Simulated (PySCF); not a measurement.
C7H9BSi (SMILES C#CC#CBC[SiH2]C=C)

The calculation's input:

```
{"job": {"kind": "nmr", "xc": "PBE0", "basis": "pcSseg-1"}, "charge": 0, "multiplicity": 1}
C      3.692255    -0.094852     2.480895
C      2.948830    -0.481551     1.613214
C      2.109319    -0.911399     0.639099
C      1.346461    -1.295187    -0.228876
B      0.404149    -1.749218    -1.300921
C     -0.175994    -0.712876    -2.305933
Si    -1.792711     0.028556    -1.581006
C     -1.399323     0.945959     0.015199
C     -1.782080     2.182057     0.295120
H      4.337984     0.239649     3.236049
H      0.083007    -2.878315    -1.339743
H     -0.440749    -1.155746    -3.264907
H      0.494782     0.125165    -2.496489
H     -2.765735    -1.040171    -1.304365
H     -2.358233     0.951971    -2.575941
H     -0.809585     0.413903     0.753654
H     -2.365627     2.763725    -0.400297
H     -1.535510     2.674647     1.224069
```

Command:

```sh
OMP_NUM_THREADS=1 python probes_run.py task.json out
```

Geometry: GFN2-xTB.

The calculation used PBE0/pcSseg-1, SCF density, gas phase, non-relativistic in PySCF 2.14.0.

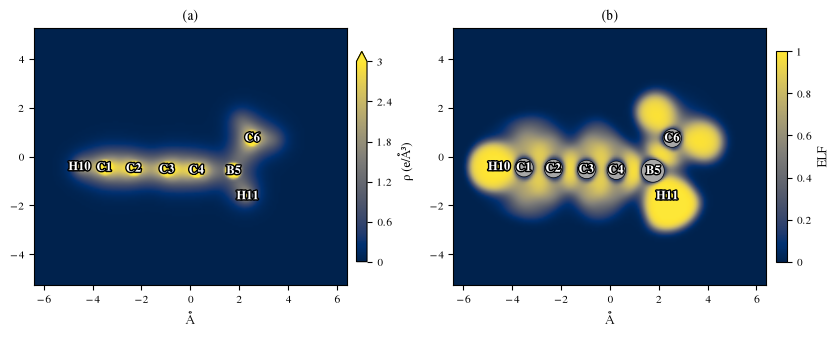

Figure 1. (a) electron density; (b) ELF on the plane of atoms C4, B5 and H11. Grey discs cover the atomic cores in the ELF map.

Interpret the plot.

- The plane passes through C, B and H nuclei.
- C–C (1.21 Å): ρ is about 2.7 e/Å³ halfway; the ELF peaks at about 0.85 between the atoms; a short, multiple covalent bond.
- C–B (1.50 Å): ρ is about 1.5 e/Å³ halfway; the ELF peaks at about 0.95 between the atoms (localised, covalent bonding).
- C–H (1.05 Å): ρ at the midpoint is about 2.2 e/Å³; the ELF climbs to about 1 towards the hydrogen, as it does in any bond to H: an ordinary covalent bond to hydrogen.
- C–B (1.56 Å): ρ is about 1.4 e/Å³ halfway; the ELF peaks at about 0.95 between the atoms; a covalent bond.
- B–H (1.17 Å): ρ at the midpoint is about 1.3 e/Å³; the ELF climbs to about 1 towards the hydrogen; an ordinary covalent bond to hydrogen.

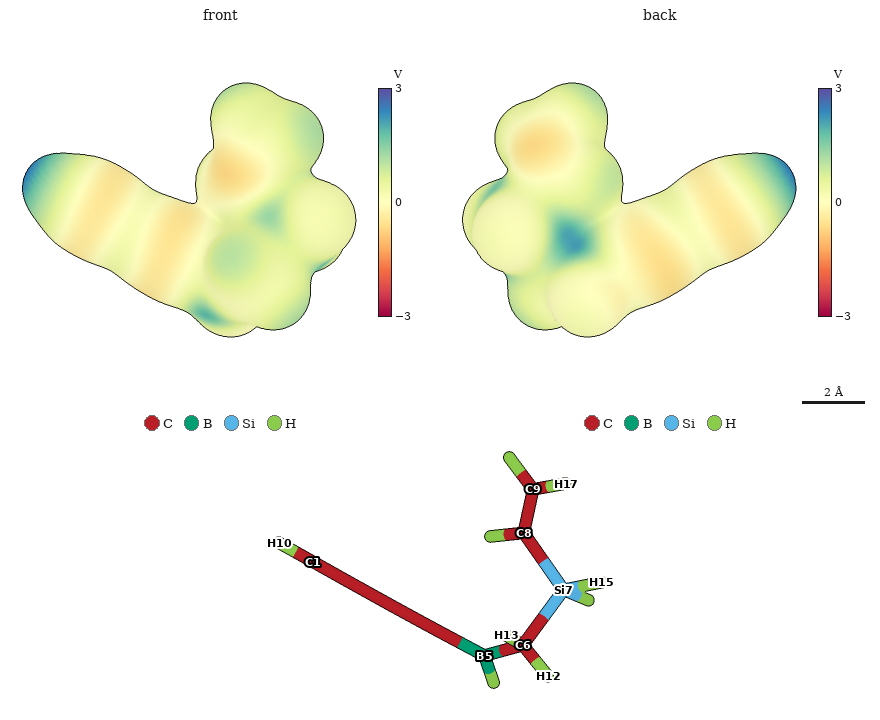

Figure 2. The electrostatic potential painted on the density surface at 0.004 e/bohr³, seen from the front and from behind; the colour scale runs from red (negative) to blue (positive). The bare structure is drawn below in the same view.

Where is the surface potential most negative and most positive?

The most negative region (about −0.6 V) lies over the π face of C3, C4, C8 and C9, the most positive (about +2.4 V) over H10.

The PBE0/pcSseg-1 NMR shielding run behind this (18 atoms in its input) took 2.6 min (wall time) on one thread of Intel Xeon at 2.5 GHz, with a peak memory of 0.93 GiB. The host was shared with other jobs.
